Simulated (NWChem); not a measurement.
# A workflow on the pair CH2AlNO···H2O

We compute a single-point energy (singlet CH4AlNO2, CAM-B3LYP-D3(BJ)/6-31G*), then the energy (singlet CH2AlNO, CAM-B3LYP-D3(BJ)/6-31G*), then the energy (singlet H2O, CAM-B3LYP-D3(BJ)/6-31G*), then the energy (singlet CH2AlNO, CAM-B3LYP-D3(BJ)/6-31G*), then the energy (singlet H2O, CAM-B3LYP-D3(BJ)/6-31G*) of CH4AlNO2 and its partners. 

Program for the calculation: NWChem 7.3.0.

### 1 The structure to begin with

CH4AlNO2: 9 atoms, total charge 0, spin state singlet. The two molecules were placed rigidly side by side, at 1 times their contact distance; the pair isn't optimised.

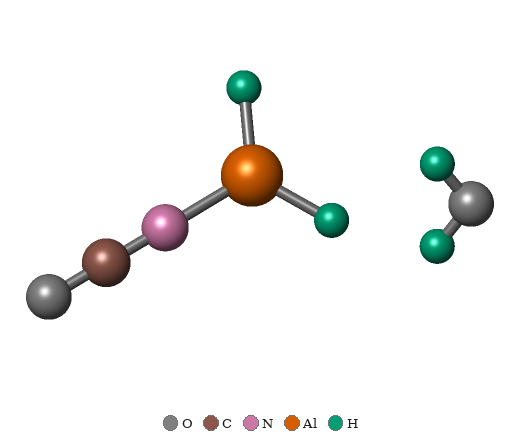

The structure, seen from a chosen angle (oxygen grey, carbon brown, nitrogen pink, aluminium orange, hydrogen teal).

### 2 A single-point energy at CAM-B3LYP-D3(BJ)/6-31G(d) (spherical functions) (run 1)

Input file struct.nw:

```
start struct
memory stack 880 mb heap 220 mb global 1100 mb
geometry units bohr noautosym nocenter noautoz
O    3.20365270  -4.03645500   1.84055545
C    1.91372565  -2.41318026   1.09638130
N    0.59072839  -0.74870949   0.33255400
Al  -1.36646096   1.72248536  -0.78389619
H   -2.40146396   1.50516686  -3.56613996
H   -1.94018181   3.97069253   1.08050760
O   -1.78395815   4.49639544  -8.33459928
H   -0.66149863   5.36536710  -7.20630050
H   -1.61694416   2.74235165  -7.90655741
end
basis spherical bse
O library 6-31G*
C library 6-31G*
N library 6-31G*
Al library 6-31G*
H library 6-31G*
end
dft
xc xcamb88 1.00 lyp 0.81 vwn_5 0.19 hfexch 1.00
cam 0.33 cam_alpha 0.19 cam_beta 0.46
disp vdw 4
grid fine
convergence energy 1e-08
direct
maxiter 100
mulliken
print low
end
task dft energy
```

Launch:

```sh
$ nwchem struct.nw > struct.out
```

Standard output:

```text
[...]
 d= 0,ls=0.0,diis     1   -487.9156469100 -6.56D+02  1.35D-02  1.18D+00     1.5
[...]
 d= 0,ls=0.0,diis    11   -488.0454092235 -2.39D-09  5.07D-07  1.90D-09    16.2
         Total DFT energy =     -488.045409223547
      One electron energy =    -1006.035912001881
           Coulomb energy =      399.332633504207
    Exchange-Corr. energy =      -49.602977442531
 Nuclear repulsion energy =      168.264578729265
    Dispersion correction =       -0.003732012607
[...]
      Total Density - Mulliken Population Analysis
     ---------------------------------------------
    Atom       Charge   Shell Charges
 -----------   ------   -------------------------------------------------------
    1 O    8     8.33   2.00  0.93  2.88  0.88  1.62  0.03
    2 C    6     5.54   2.00  0.71  1.96  0.22  0.54  0.12
    3 N    7     7.40   2.00  0.76  2.52  0.76  1.34  0.02
    4 Al  13    12.53   2.00  2.00  5.96  0.84  1.20  0.17  0.16  0.19
    5 H    1     1.11   0.49  0.63
    6 H    1     1.09   0.48  0.60
    7 O    8     8.80   2.00  0.89  2.94  0.99  1.96  0.03
    8 H    1     0.60   0.47  0.12
    9 H    1     0.59   0.47  0.12
[...]
```

It took 17 s on 1 thread of AMD EPYC 9R45 (Zen 5), shared host; peak memory 0.13 GiB.

### 3 CH2AlNO: a single-point energy at CAM-B3LYP-D3(BJ)/6-31G(d) (spherical functions) (run 2)

Input file work.nw:

```
start work
memory stack 880 mb heap 220 mb global 1100 mb
charge 0
geometry units angstroms noautosym nocenter noautoz
  O     1.695300   -2.136000    0.973980
  C     1.012700   -1.277000    0.580180
  N     0.312600   -0.396200    0.175980
  Al   -0.723100    0.911500   -0.414820
  H    -1.270800    0.796500   -1.887120
  H    -1.026700    2.101200    0.571780
end
basis spherical bse
  * library 6-31G*
end
dft
  xc xcamb88 1.00 lyp 0.81 vwn_5 0.19 hfexch 1.00
  cam 0.33 cam_alpha 0.19 cam_beta 0.46
  disp vdw 4
  grid fine
  convergence energy 1e-08
  direct
  maxiter 100
  mulliken
  noprint "final vectors analysis"
end
task dft energy
```

Launch:

```sh
$ nwchem work.nw > work.out
```

Standard output:

```text
[...]
          Wavefunction type:  closed shell.
          No. of atoms     :     6
          No. of electrons :    36
[...]
          Charge           :     0
          Spin multiplicity:     1
[...]
          AO basis - number of functions:    64
[...]
              XC Information
              --------------
                     Hartree-Fock (Exact) Exchange  1.000
                   CAM-Becke88 Exchange Functional  1.000
                      VWN V Correlation Functional  0.190 local
              Lee-Yang-Parr Correlation Functional  0.810
[...]
 d= 0,ls=0.0,diis     1   -411.5712487297 -5.34D+02  1.50D-02  8.26D-01     1.0
[...]
 d= 0,ls=0.0,diis    11   -411.6649240513 -2.60D-09  4.92D-07  1.36D-09     9.7
         Total DFT energy =     -411.664924051274
      One electron energy =     -809.393162387352
           Coulomb energy =      315.826125955568
    Exchange-Corr. energy =      -40.275511729301
 Nuclear repulsion energy =      122.180467219712
    Dispersion correction =       -0.002843109901
[...]
      Total Density - Mulliken Population Analysis
     ---------------------------------------------
    Atom       Charge   Shell Charges
 -----------   ------   -------------------------------------------------------
    1 O    8     8.33   2.00  0.93  2.88  0.88  1.62  0.03
    2 C    6     5.55   2.00  0.71  1.96  0.22  0.54  0.12
    3 N    7     7.40   2.00  0.76  2.52  0.76  1.34  0.02
    4 Al  13    12.53   2.00  2.00  5.96  0.84  1.20  0.17  0.16  0.19
    5 H    1     1.09   0.48  0.61
    6 H    1     1.09   0.48  0.61
[...]
```

Wall time 11 s (1 thread of AMD EPYC 9R45 (Zen 5), shared host); peak memory 0.12 GiB.

### 4 H2O: the energy at CAM-B3LYP-D3(BJ)/6-31G(d) (spherical functions) (run 3)

Input file test.nw:

```
start test
title "H2O"
memory 2200 mb

geometry units au noautosym nocenter noautoz
O  -1.78395815  4.49639544 -8.33459928
H  -0.66149863  5.36536710 -7.20630050
H  -1.61694416  2.74235165 -7.90655741
end

basis spherical bse
O library 6-31G*
H library 6-31G*
end

dft
xc xcamb88 1.00 lyp 0.81 vwn_5 0.19 hfexch 1.00
cam 0.33 cam_alpha 0.19 cam_beta 0.46
disp vdw 4
grid fine
convergence energy 1e-08
direct
maxiter 100
mulliken
noprint "final vectors analysis"
end

task dft energy
```

Launch:

```sh
$ nwchem test.nw > test.out
```

Standard output:

```text
[...]
          Wavefunction type:  closed shell.
          No. of atoms     :     3
          No. of electrons :    10
[...]
          Charge           :     0
          Spin multiplicity:     1
[...]
          AO basis - number of functions:    18
[...]
              XC Information
              --------------
                     Hartree-Fock (Exact) Exchange  1.000
                   CAM-Becke88 Exchange Functional  1.000
                      VWN V Correlation Functional  0.190 local
              Lee-Yang-Parr Correlation Functional  0.810
[...]
 d= 0,ls=0.0,diis     1    -76.3432912369 -8.55D+01  2.92D-02  3.52D-01     0.1
[...]
 d= 0,ls=0.0,diis     7    -76.3784617319 -2.02D-10  1.83D-07  3.82D-12     0.3
         Total DFT energy =      -76.378461731878
      One electron energy =     -123.099479142656
           Coulomb energy =       46.880086740012
    Exchange-Corr. energy =       -9.330164978795
 Nuclear repulsion energy =        9.171307983637
    Dispersion correction =       -0.000212334076
[...]
      Total Density - Mulliken Population Analysis
     ---------------------------------------------
    Atom       Charge   Shell Charges
 -----------   ------   -------------------------------------------------------
    1 O    8     8.80   2.00  0.89  2.94  0.98  1.96  0.03
    2 H    1     0.60   0.47  0.12
    3 H    1     0.60   0.47  0.12
[...]
```

Run time: 0.8 s. Hardware: 1 thread of AMD EPYC 9R45 (Zen 5), shared host; peak memory 0.12 GiB.

### 5 CH2AlNO among ghost functions: the energy at CAM-B3LYP-D3(BJ)/6-31G(d) (spherical functions, with ghost functions) (run 4)

Input file job.nw:

```
START job
memory stack 880 mb heap 220 mb global 1100 mb
charge 0

GEOMETRY units bohr noautosym nocenter noautoz
O   3.20365270 -4.03645500  1.84055545
C   1.91372565 -2.41318026  1.09638130
N   0.59072839 -0.74870949  0.33255400
Al -1.36646096  1.72248536 -0.78389619
H  -2.40146396  1.50516686 -3.56613996
H  -1.94018181  3.97069253  1.08050760
bqO     -1.783958     4.496395    -8.334599
bqH     -0.661499     5.365367    -7.206301
bqH     -1.616944     2.742352    -7.906557
END

BASIS spherical bse
O library 6-31G*
C library 6-31G*
N library 6-31G*
Al library 6-31G*
H library 6-31G*
bqO library O 6-31G*
bqH library H 6-31G*
END

DFT
xc xcamb88 1.00 lyp 0.81 vwn_5 0.19 hfexch 1.00
cam 0.33 cam_alpha 0.19 cam_beta 0.46
mult 1
disp vdw 4
grid fine
convergence energy 1e-08
direct
maxiter 100
mulliken
print low
END

TASK dft energy
```

Launch:

```sh
$ nwchem job.nw > job.out
```

Standard output:

```text
[...]
 d= 0,ls=0.0,diis     1   -411.5715168447 -5.34D+02  1.17D-02  8.26D-01     1.5
[...]
 d= 0,ls=0.0,diis    11   -411.6652048810 -2.59D-09  3.84D-07  1.36D-09    15.8
         Total DFT energy =     -411.665204881007
      One electron energy =     -809.383574739358
           Coulomb energy =      315.815484233739
    Exchange-Corr. energy =      -40.274729755017
 Nuclear repulsion energy =      122.180458489410
    Dispersion correction =       -0.002843109782
[...]
      Total Density - Mulliken Population Analysis
     ---------------------------------------------
    Atom       Charge   Shell Charges
 -----------   ------   -------------------------------------------------------
    1 O    8     8.33   2.00  0.93  2.88  0.88  1.62  0.03
    2 C    6     5.55   2.00  0.71  1.96  0.22  0.54  0.12
    3 N    7     7.40   2.00  0.76  2.52  0.76  1.33  0.02
    4 Al  13    12.53   2.00  2.00  5.96  0.84  1.20  0.17  0.16  0.19
    5 H    1     1.09   0.48  0.61
    6 H    1     1.09   0.48  0.61
    7 X    0    -0.00   0.00  0.00 -0.00 -0.00 -0.00  0.00
    8 X    0     0.00  -0.00  0.00
    9 X    0     0.00  -0.00  0.00
[...]
```

It took 17 s on 1 thread of AMD EPYC 9R45 (Zen 5), shared host; peak memory 0.13 GiB.

### 6 H2O among ghost functions: the energy at CAM-B3LYP-D3(BJ)/6-31G(d) (spherical functions, with ghost functions) (run 5)

Input file sp.nw:

```
start sp
memory total 2200 mb

geometry units angstrom noautosym nocenter noautoz
  O     -0.944030     2.379390    -4.410480
  H     -0.350050     2.839230    -3.813410
  H     -0.855650     1.451190    -4.183970
  bqO      1.695300    -2.136000     0.973980
  bqC      1.012700    -1.277000     0.580180
  bqN      0.312600    -0.396200     0.175980
  bqAl    -0.723100     0.911500    -0.414820
  bqH     -1.270800     0.796500    -1.887120
  bqH     -1.026700     2.101200     0.571780
end

basis spherical bse
  O library 6-31G*
  H library 6-31G*
  bqO library O 6-31G*
  bqC library C 6-31G*
  bqN library N 6-31G*
  bqAl library Al 6-31G*
  bqH library H 6-31G*
end

dft
  xc xcamb88 1.00 lyp 0.81 vwn_5 0.19 hfexch 1.00
  cam 0.33 cam_alpha 0.19 cam_beta 0.46
  disp vdw 4
  grid fine
  convergence energy 1e-08
  direct
  iterations 100
  mulliken
  print low
end

task dft energy
```

Launch:

```sh
$ nwchem sp.nw > sp.out
```

Standard output:

```text
[...]
 d= 0,ls=0.0,diis     1    -76.3449944311 -8.55D+01  6.45D-03  3.50D-01     0.9
[...]
 d= 0,ls=0.0,diis     7    -76.3802172094 -6.04D-10  2.76D-07  4.36D-11     7.7
         Total DFT energy =      -76.380217209373
      One electron energy =     -123.073989033165
           Coulomb energy =       46.848510968073
    Exchange-Corr. energy =       -9.325835456365
 Nuclear repulsion energy =        9.171308646159
    Dispersion correction =       -0.000212334076
[...]
      Total Density - Mulliken Population Analysis
     ---------------------------------------------
    Atom       Charge   Shell Charges
 -----------   ------   -------------------------------------------------------
    1 O    8     8.80   2.00  0.90  2.94  0.99  1.96  0.03
    2 H    1     0.59   0.47  0.12
    3 H    1     0.59   0.47  0.12
    4 X    0    -0.00   0.00  0.00  0.00 -0.00  0.00 -0.00
    5 X    0    -0.00  -0.00  0.00 -0.00 -0.00 -0.00 -0.00
    6 X    0     0.00   0.00  0.00 -0.00  0.00  0.00 -0.00
    7 X    0     0.01  -0.00 -0.00 -0.00 -0.00 -0.00  0.00  0.01 -0.00
    8 X    0     0.00  -0.00  0.00
    9 X    0    -0.00   0.00 -0.00
[...]
```

Wall time 8.4 s (1 thread of AMD EPYC 9R45 (Zen 5), shared host); peak memory 0.13 GiB.

### 7 Summary of results

| quantity | value |
| --- | --- |
| run 1, CAM-B3LYP-D3(BJ)/6-31G*: total energy | -488.04541 Eh |
| run 1, CAM-B3LYP-D3(BJ)/6-31G*: dispersion energy | -9.80 kJ/mol |
| CH2AlNO: total energy | -411.66492 Eh |
| CH2AlNO: dipole moment | 2.01 D |
| CH2AlNO: dispersion energy | -7.46 kJ/mol |
| H2O: total energy | -76.37846 Eh |
| H2O: dipole moment | 2.10 D |
| H2O: dispersion energy | -0.56 kJ/mol |
| CH2AlNO among ghost functions: total energy | -411.66520 Eh |
| CH2AlNO among ghost functions: dispersion energy | -7.46 kJ/mol |
| H2O among ghost functions: total energy | -76.38022 Eh |
| H2O among ghost functions: dispersion energy | -0.56 kJ/mol |
| interaction energy of the rigid parts CH2AlNO and H2O (parts in their own basis; closest atoms 2.42 Å apart) | -0.055 eV |
| interaction energy of the rigid parts CH2AlNO and H2O (parts in the whole basis, counterpoise; closest atoms 2.42 Å apart) | 0.000 eV |

**Reading.** The interaction energy of the rigid parts CH2AlNO and H2O (parts in their own basis; closest atoms 2.42 Å apart) is −0.06 eV (−5.3 kJ/mol). Without counterpoise this holds the superposition error of the basis. The interaction energy of the rigid parts CH2AlNO and H2O (parts in the whole basis, counterpoise; closest atoms 2.42 Å apart) is 0.00 eV (0.0 kJ/mol). The basis-set superposition error is 5.3 kJ/mol. It is larger than the uncorrected attraction, which is thus an artefact of the basis. Mulliken charges (run 1, CAM-B3LYP-D3(BJ)/6-31G*) run from -0.80 on O7 to +0.47 on Al4; they depend strongly on the basis. Mulliken charges (H2O) run from -0.80 on O1 to +0.40 on H2.
